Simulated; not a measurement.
# CdSnO2: a closer look at a trial structure

The task, for CdSnO2: compute bands, density of states and charges, tighten the relaxation and test it by its phonons.

Computed with an electronic-structure code (DFT PBE, scalar-relativistic, plane waves, PAW, unless a step's input says otherwise).

1 further run of the same task is left out (it didn't finish).

## (1) The system as given

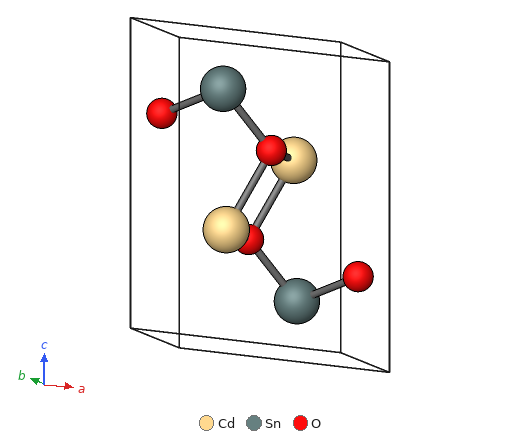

The starting structure, seen slightly off an axis (cadmium orange, tin teal, oxygen red).

As a file:

```cif
data_structure
_symmetry_space_group_name_H-M 'P 1'
_symmetry_Int_Tables_number 1
_cell_length_a 5.6978
_cell_length_b 3.5110
_cell_length_c 7.8781
_cell_angle_alpha 90.000
_cell_angle_beta 99.298
_cell_angle_gamma 90.000
_cell_volume 155.53
loop_
_atom_site_label
_atom_site_type_symbol
_atom_site_fract_x
_atom_site_fract_y
_atom_site_fract_z
_atom_site_occupancy
Cd1 Cd 0.28137 0.25000 0.38700 1
Cd2 Cd 0.71863 0.75000 0.61300 1
Sn1 Sn 0.26625 0.25000 0.83944 1
Sn2 Sn 0.73375 0.75000 0.16056 1
O1 O 0.09090 0.75000 0.71481 1
O2 O 0.49597 0.25000 0.65902 1
O3 O 0.90910 0.25000 0.28519 1
O4 O 0.50403 0.75000 0.34098 1
```

The cell was relaxed beforehand at this level, from a generated guess; it is a trial structure. At a tolerance of 0.02 Å it has space group P2_1/m (No. 11); it has 19.44 Å³/atom, an uncorrected energy of -1.10 eV/atom over the elements.

## (2) Electronic structure at the relaxed geometry

The input, input.yaml:

```yaml
crystal:
  lattice:
    - [5.697813318, 0.0, -0.0150583052]
    - [0.0, 3.5109828803, 0.0]
    - [-1.2522554898, 0.0, 7.7779649903]
  atoms:
    - { symbol: Cd, position: [0.2813691929, 0.25, 0.3870015997] }
    - { symbol: Cd, position: [0.7186308071, 0.75, 0.6129984003] }
    - { symbol: Sn, position: [0.266247893, 0.25, 0.839444428] }
    - { symbol: Sn, position: [0.733752107, 0.75, 0.160555572] }
    - { symbol: O, position: [0.0909000228, 0.75, 0.7148102762] }
    - { symbol: O, position: [0.4959742418, 0.25, 0.6590170227] }
    - { symbol: O, position: [0.9090999772, 0.25, 0.2851897238] }
    - { symbol: O, position: [0.5040257582, 0.75, 0.3409829773] }
basis:
  ecutwfc: 420
kpoints:
  mp_grid: { grid: [6, 8, 4] }
  band_path:
    path:
      - [0.0, 0.0, 0.0]
      - [0.0, 0.5, 0.0]
      - [0.0, 0.5, 0.5]
      - [0.0, 0.0, 0.5]
      - [0.0, 0.0, 0.0]
      - [-0.5, 0.0, 0.5]
      - [-0.5, 0.5, 0.5]
      - [0.0, 0.5, 0.0]
      - [-0.5, 0.5, 0.0]
      - [-0.5, 0.0, 0.0]
      - [0.0, 0.0, 0.0]
    npoints: 14
hamiltonian:
  xc: pbe
scf:
  occupations: { method: gaussian, width: 0.02 }
  n_extra_bands: 20
output:
  forces: true
  stress: true
  eigenvalues: true
  populations: true
  dos: { projected: true, de: 0.02, nscf_kmesh: { grid: [9, 12, 6] } }
  bader: true
  write_density: true
  write_potential: true
  elf: true
  volumetric_format: npy
```

Launch:

```
$ dft run input.yaml --threads 1 --pin off --max-ram 2048MiB --backend cpu --events-out ev --progress --plain --runs-dir out
```

Log:

```text
Warning: RAYON_NUM_THREADS=1 ignored (pool sized by the plan → 1); use --threads N
scf.n_extra_bands = 20 over 46 filled bands (N_el = 92.0): the run solves 66 bands
Engine: dft, x86_64-unknown-linux-gnu
Pseudopotentials: kind: paw
Pseudopotential: Cd, paw, valence charge 20, recommended cutoff 420 eV (normal), Cd.paw
Pseudopotential: Sn, paw, valence charge 14, recommended cutoff 420 eV (normal), Sn.paw
Pseudopotential: O, paw, valence charge 6, recommended cutoff 420 eV (normal), O.paw
Functional definition: PBE
  parameter kappa = 0.804
  parameter beta = 0.06672455060314922
  exchange = pbe_x(kappa = kappa, mu = beta*pi^2/3)
  correlation = pbe_c(beta = beta)
Crystal: 8 atoms, lattice volume = 155.531 Å³
Basis set: ecut = 420 eV, 3013 PW (Γ), exchange–correlation on 80×48×108 points (8 copies of the dense FFT grid, shifted against one another)
Bands: 66, of which v1, the nominal top of the filled ones, is band 46 counted from 1 (45 counted from 0)
Symmetry: 4 space group operations
Space group: P21/m (ITA 11), of the structure as read, at distance tolerance 5.4e-5 Å
k-points: 70 of 192
Non-local potential: Cd, projectors of the file, l = 0: 3, l = 1: 2, l = 2: 2, l = 3: 1
Non-local potential: Sn, projectors of the file, l = 0: 2, l = 1: 2, l = 2: 2, l = 3: 2
Non-local potential: O, projectors of the file, l = 0: 2, l = 1: 2, l = 2: 1
PAW form: soft (Blöchl's): semilocal exchange-correlation on the pseudo side does not see the compensation charge
PAW one-centre angular grid: Cd, 590 points (default); XC on 64 Gauss nodes
PAW one-centre angular grid: Sn, 590 points (default); XC on 64 Gauss nodes
PAW one-centre angular grid: O, 110 points (default); XC on 64 Gauss nodes
Initial density: superposition of atomic densities (neutral atoms: chi_scale 0, normalization atom), corrected by the library's trained network
Initial wavefunctions: pseudopotential atomic-orbital guess
Functional: x = pbe(κ = 0.804, μ = 0.2195149727645171), c = pbe(β = 0.06672455060314922)
SCF iter   1: F=—  HF=-30826.011119 eV  |F-HF|=—  |Δ(HF+E_count)|=         —  Δρ=2.73e-3  dr2=1.46e-2  ethr=1.77e-3  ⟨swp⟩=5.9  Hψ=18764  notcnv=0  defer=472
preconditioner: auto → Resta (q_TF=auto, 2.500 Å⁻¹)  ε∞=3.0  [insulator: Δε(μ)=1.130 eV  Ē_g=18.194 eV  σ=0.020 eV  W_gap=1.00  n_scr=44 (ndim 8)  ℏωp=26.0 eV  f_vac=0.126  D(μ)=0.00/eV (n_scr^D=0)  ε∞_Penn≈3.0]
SCF iter   2: F=—  HF=-30826.010767 eV  |F-HF|=—  |Δ(HF+E_count)|=   3.51e-4  Δρ=1.81e-3  dr2=3.52e-3  ethr=1.59e-5  ⟨swp⟩=2.0  Hψ=7655  notcnv=0  defer=964
SCF iter   3: F=—  HF=-30826.010615 eV  |F-HF|=—  |Δ(HF+E_count)|=   1.53e-4  Δρ=7.45e-4  dr2=7.67e-4  ethr=3.82e-6  ⟨swp⟩=2.0  Hψ=5495  notcnv=0  defer=964
SCF iter   4: F=—  HF=-30826.010834 eV  |F-HF|=—  |Δ(HF+E_count)|=   2.19e-4  Δρ=3.29e-4  dr2=2.00e-4  ethr=8.34e-7  ⟨swp⟩=2.0  Hψ=4365  notcnv=0  defer=964
SCF iter   5: F=—  HF=-30826.010921 eV  |F-HF|=—  |Δ(HF+E_count)|=   8.74e-5  Δρ=1.22e-4  dr2=2.95e-5  ethr=2.18e-7  ⟨swp⟩=2.0  Hψ=4620  notcnv=0  defer=964
SCF iter   6: F=—  HF=-30826.010970 eV  |F-HF|=—  |Δ(HF+E_count)|=   4.93e-5  Δρ=4.60e-5  dr2=3.63e-6  ethr=3.20e-8  ⟨swp⟩=2.0  Hψ=5147  notcnv=0  defer=964
SCF iter   7: F=—  HF=-30826.010975 eV  |F-HF|=—  |Δ(HF+E_count)|=   4.74e-6  Δρ=1.14e-5  dr2=2.31e-7  ethr=3.95e-9  ⟨swp⟩=2.0  Hψ=5314  notcnv=0  defer=964
SCF iter   8: F=-30826.010976 eV  HF=-30826.010976 eV  |F-HF|=2.98e-8  |Δ(HF+E_count)|=   4.10e-7  Δρ=4.05e-6  dr2=2.57e-8  ethr=1.09e-10  ⟨swp⟩=17.3  Hψ=36559  notcnv=0
SCF 1 converged in 8 iterations: F = -30826.010976 eV  dr2 = 2.57e-8
NSCF: frozen V_eff on 141 k-points
NSCF: frozen V_eff on 196 k-points
SCF converged after 8 iterations
Free energy (F): -30826.010976 eV
Harris-Foulkes:  -30826.010976 eV  (|F-HF|=2.98e-8)
Internal energy: -30826.010976 eV  (E = F + TS)
E sigma→0 (E₀):  -30826.010976 eV
Fermi energy:    8.058668 eV
--- Per-component energies (eV) ---
  E_band       = -1249.927176
  E_kinetic    = 2077.322451
  E_local      = -12457.668597  (includes V_loc(G=0)·N_el)
  E_nonlocal   = 198.745147
  E_hartree    = 5938.341890
  E_xc         = -1410.319699
  E_vxc        = -1007.108982  (∫ρ·V_xc dr)
  E_paw        = -17074.121542  (= ΣΔE_a)
  E_vpaw       = -1937.901338  (= ΣTr[D̂ρ^β])
  E_aug_tail   = 0.009593  (compensation charges beyond the density's cutoff)
  E_ewald      = -8098.320219
  E_smearing   = -0.000000  (= −TS)
  E_closure    = 0.000000  (closes the sum)
  Σ components = -30826.010976   (vs F -30826.010976, Δ=0.00e0)
--- Forces (eV/Å), atoms counted from 1 ---
  atom   1  Cd     0.00139830     0.00000000    -0.00058142
  atom   2  Cd    -0.00139830    -0.00000000     0.00058142
  atom   3  Sn     0.00244749     0.00000000    -0.00227809
  atom   4  Sn    -0.00244749    -0.00000000     0.00227809
  atom   5  O     -0.00130159     0.00000000    -0.00022068
  atom   6  O      0.00028794    -0.00000000    -0.00030615
  atom   7  O      0.00130159    -0.00000000     0.00022068
  atom   8  O     -0.00028794     0.00000000     0.00030615
  max |Σ_I F_I| component: 4.34e-19 eV/Å
--- Stress (GPa, compression-positive) ---
       -0.013159       0.000000       0.000534
        0.000000      -0.005586      -0.000000
        0.000533      -0.000000       0.017972
  P = ⅓ Tr σ = -0.0003 GPa (-0.003 kbar)
--- Band table (eV; the first three rows and the last of 70) ---
  k-point 0: bands = ["-93.7084", "-93.7080", "-54.8426", "-54.8423", "-54.8124", "-54.8104", "-54.7455", "-54.7395", "-13.3482", "-13.3418", "-13.1117", "-13.1020", "-13.0939", "-13.0780", "-12.9971", "-12.9874", "-12.9657", "-12.9646", "-10.6073", "-10.4027", "-9.5703", "-9.4687", "-0.6041", "-0.1967", "-0.1962", "-0.1642", "-0.0288", "-0.0213", "0.1477", "0.3088", "0.4418", "0.4674", "1.2232", "1.5191", "3.5866", "3.9295", "4.0393", "4.1064", "4.3635", "4.7708", "4.8547", "5.7624", "5.8844", "5.9933", "6.1361", "7.3051", "8.8101", "9.8180", "9.9469", "12.0998", "12.2905", "12.5694", "14.3233", "14.3428", "14.6727", "15.8890", "15.9021", "16.1011", "17.9614", "18.8105", "18.8692", "19.0647", "19.0658", "19.5470", "20.8991", "21.2470"]
  k-point 1: bands = ["-93.7084", "-93.7080", "-54.8426", "-54.8423", "-54.8124", "-54.8104", "-54.7455", "-54.7395", "-13.3472", "-13.3427", "-13.1110", "-13.1028", "-13.0939", "-13.0780", "-12.9971", "-12.9874", "-12.9657", "-12.9646", "-10.6013", "-10.4091", "-9.5679", "-9.4712", "-0.5470", "-0.2004", "-0.1967", "-0.1650", "-0.1069", "-0.0289", "0.1668", "0.3089", "0.4401", "0.4671", "1.2101", "1.6086", "3.2170", "3.9648", "4.1217", "4.1636", "4.3480", "4.8197", "5.1304", "5.7562", "5.8833", "6.0464", "6.1364", "7.0264", "8.8914", "9.3352", "10.6562", "11.7939", "12.2864", "12.6395", "13.9824", "14.3682", "14.7227", "15.8174", "15.8717", "16.6383", "17.7224", "18.3829", "18.7355", "19.1436", "19.2688", "20.4869", "21.0914", "21.4217"]
  k-point 2: bands = ["-93.7084", "-93.7080", "-54.8426", "-54.8423", "-54.8124", "-54.8104", "-54.7455", "-54.7395", "-13.3452", "-13.3445", "-13.1102", "-13.1037", "-13.0939", "-13.0780", "-12.9970", "-12.9874", "-12.9657", "-12.9646", "-10.5947", "-10.4161", "-9.5653", "-9.4739", "-0.4590", "-0.2373", "-0.1967", "-0.1838", "-0.1649", "-0.0291", "0.1786", "0.3090", "0.4386", "0.4667", "1.2042", "1.7011", "2.9815", "3.9200", "4.1396", "4.2505", "4.3300", "4.7849", "5.5411", "5.7301", "5.8822", "6.1367", "6.3094", "6.4711", "8.9108", "9.2678", "11.0227", "11.5778", "12.2312", "12.9602", "13.2928", "14.4174", "14.7954", "15.7413", "16.2784", "16.8001", "17.1571", "18.6953", "18.9227", "19.1853", "19.2400", "20.9124", "21.2513", "21.3107"]
  k-point 69: bands = ["-93.7081", "-93.7081", "-54.8422", "-54.8422", "-54.8154", "-54.8154", "-54.7421", "-54.7421", "-13.3427", "-13.3427", "-13.2115", "-13.2115", "-13.0410", "-13.0410", "-13.0098", "-13.0098", "-12.9617", "-12.9617", "-9.8712", "-9.8712", "-9.6149", "-9.6149", "-0.2178", "-0.2178", "-0.0053", "-0.0053", "0.0849", "0.0849", "0.2981", "0.2981", "0.4069", "0.4069", "0.7859", "0.7859", "2.8653", "2.8653", "4.2062", "4.2062", "4.5848", "4.5848", "5.0084", "5.0084", "5.8137", "5.8137", "6.7322", "6.7322", "9.5767", "9.5767", "11.9206", "11.9206", "12.2625", "12.2625", "13.9569", "13.9569", "14.5225", "14.5225", "14.9534", "14.9534", "17.2486", "17.2486", "17.5811", "17.5811", "19.4264", "19.4264", "20.4883", "20.4883"]
--- Löwdin populations: 8 sites ---
  site symbol       q [e]
     0     Cd     18.6141
     1     Cd     18.6141
     2     Sn     13.1977
     3     Sn     13.1977
     4      O      6.8942
     5      O      7.0337
     6      O      6.8942
     7      O      7.0337
  spilling = 0.005657 (of n_electrons = 92.000000)
--- Bader charges: 8 sites ---
  site symbol  charge [e]  shift [e]
     0     Cd      1.1639     0.0017
     1     Cd      1.1639     0.0017
     2     Sn      1.2407     0.0046
     3     Sn      1.2407     0.0046
     4      O     -1.2136     0.0021
     5      O     -1.1910     0.0008
     6      O     -1.2136     0.0021
     7      O     -1.1910     0.0008
  estimated error of the sums over rays = 3.4e-4 e
```

Wall time 2.2 min (1 thread of Intel Xeon 6975P-C (Granite Rapids), shared host); peak memory 1.3 GiB.

Per atom:

```csv
atom,Löwdin electrons,Bader charge (e),Bader volume (Å³)
Cd1,18.61,+1.16,18.9
Cd2,18.61,+1.16,18.9
Sn3,13.20,+1.24,27.7
Sn4,13.20,+1.24,27.7
O5,6.89,-1.21,16.8
O6,7.03,-1.19,14.4
O7,6.89,-1.21,16.8
O8,7.03,-1.19,14.4
```

The Löwdin counts miss 0.52 of the 92 electrons, which the atomic orbitals do not span, so they are no charges.

From bands.tsv, the levels nearest the gap at the path's corners, in eV from the valence-band top:

| point | band 43 | band 44 | band 45 | band 46 | band 47 | band 48 | band 49 | band 50 |
| --- | --- | --- | --- | --- | --- | --- | --- | --- |
| Γ | -1.61 | -1.51 | -1.36 | -0.19 | 1.31 | 2.32 | 2.45 | 4.60 |
| Z | -2.11 | -2.11 | -0.57 | -0.57 | 2.98 | 2.98 | 4.58 | 4.58 |
| D | -2.20 | -2.20 | -0.74 | -0.74 | 3.18 | 3.18 | 4.08 | 4.08 |
| B | -1.62 | -1.36 | -1.19 | -1.03 | 1.41 | 1.77 | 3.52 | 4.08 |
| Γ | -1.61 | -1.51 | -1.36 | -0.19 | 1.31 | 2.32 | 2.45 | 4.60 |
| A | -1.96 | -1.56 | -1.43 | -0.43 | 1.82 | 1.99 | 4.27 | 4.31 |
| E | -1.69 | -1.69 | -0.77 | -0.77 | 2.08 | 2.08 | 4.42 | 4.42 |
| Z | -2.11 | -2.11 | -0.57 | -0.57 | 2.98 | 2.98 | 4.58 | 4.58 |
| C2 | -1.73 | -1.73 | -0.62 | -0.62 | 2.46 | 2.46 | 3.82 | 3.82 |
| Y2 | -1.97 | -1.55 | -1.55 | -0.75 | 2.09 | 3.19 | 3.23 | 3.33 |
| Γ | -1.61 | -1.51 | -1.36 | -0.19 | 1.31 | 2.32 | 2.45 | 4.60 |

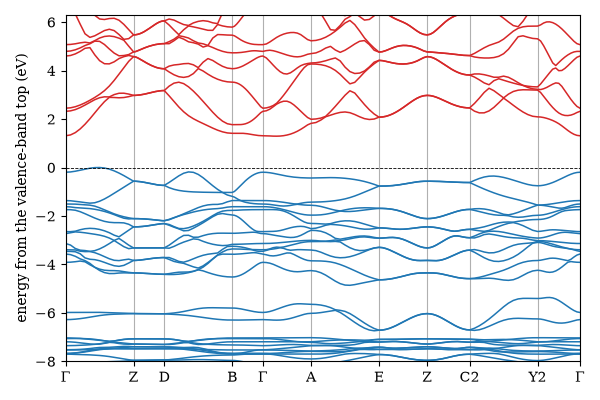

Bands along the path; filled bands blue, empty bands red. Deeper bands lie below the window drawn.

States per cell in windows of 1 eV, from dos.tsv and pdos.tsv (zero at the valence-band top):

```
from  to  total  Cd 5s  Cd 4d  Sn 5s  Sn 5p  O 2p
  -8  -7  19.12   0.04  16.79   0.44   0.12  1.64
  -7  -6   2.83   0.04   0.98   0.87   0.09  0.74
  -6  -5   1.33   0.05   0.32   0.46   0.02  0.42
  -5  -4   3.48   0.51   0.25   0.07   0.40  2.16
  -4  -3   5.82   0.26   0.28   0.11   0.64  4.32
  -3  -2   6.65   0.13   0.37   0.11   0.47  5.33
  -2  -1   5.49   0.04   0.31   0.20   0.32  4.47
  -1   0   2.55   0.04   0.03   0.73   0.48  1.20
   0   1   0.00   0.00   0.00   0.00   0.00  0.00
   1   2   0.70   0.13   0.01   0.02   0.29  0.15
   2   3   2.79   0.50   0.01   0.11   1.32  0.48
   3   4   2.59   0.47   0.01   0.13   1.18  0.44
   4   5   3.48   0.67   0.01   0.13   1.39  0.55
   5   6   3.49   0.44   0.01   0.10   1.37  0.46
   6   7   3.95   0.25   0.00   0.07   1.39  0.40
```

Below -8 eV lie 45 or so more states.

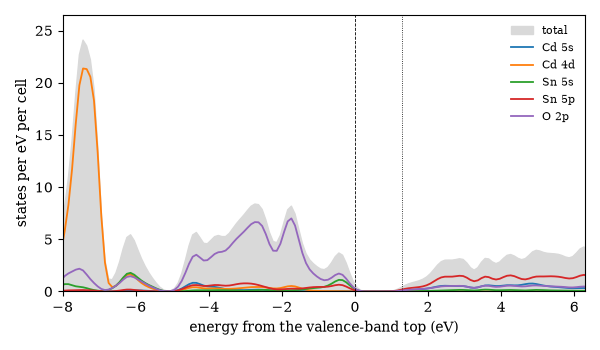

Total and projected density of states, smoothed over about 0.40 eV. The dotted line marks the lowest empty level found on the path.

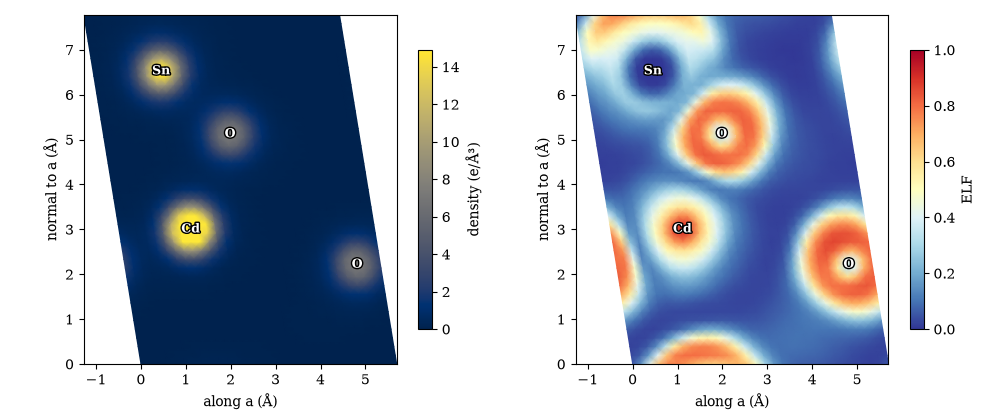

Density (left) and ELF (right) in a lattice plane of the grid's cell (edges 5.70 and 7.88 Å, at 0.250 of the third edge), which holds Cd and Sn and O. Only atoms in the plane are labelled; the density scale stops at 14.90 e/Å³. Both are smooth fields of the valence electrons: close to the nuclei they are not physical.

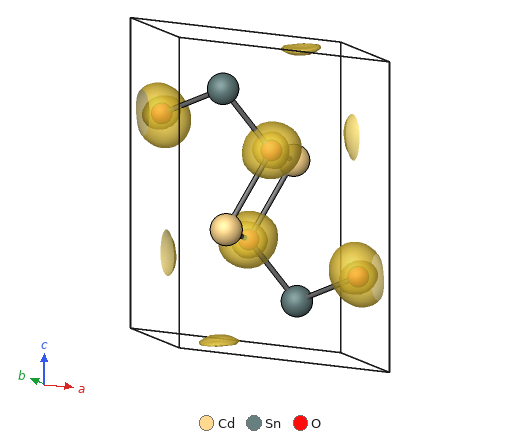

Surface of ELF = 0.78, drawn in one cell.

Outside the cores ELF peaks at 0.86 beside O, off the lines to its neighbours, 0.6 Å from O; 0.84 in the shell around O, 0.6 Å from O; 0.80 beside Sn, off the lines to its neighbours, 1.6 Å from Sn.

(Continued in part 2 of 3.)
